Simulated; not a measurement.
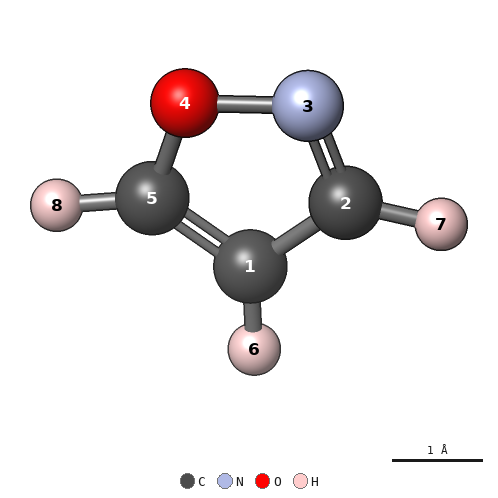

Orthographic view with a scale bar. Computed geometry: PBE-D4/def2-SVP optimisation. No frequency run is at hand to confirm it as a minimum.

Give an XYZ file in the frame of the picture: x to the right, y up, z towards the viewer, origin at the mean of the atomic positions.

```xyz
8
C3H3NO
C    0.01  -0.67  -0.42
C    1.08   0.05   0.21
N    0.66   1.13   0.83
O   -0.72   1.16   0.63
C   -1.08   0.10  -0.12
H    0.06  -1.59  -1.01
H    2.15  -0.20   0.23
H   -2.15   0.02  -0.34
```

Cost: the run behind this (8 atoms in its input) took 3.7 s of wall time on 4 threads of Arm Neoverse V2. The host was shared with other jobs. The program was a development build.
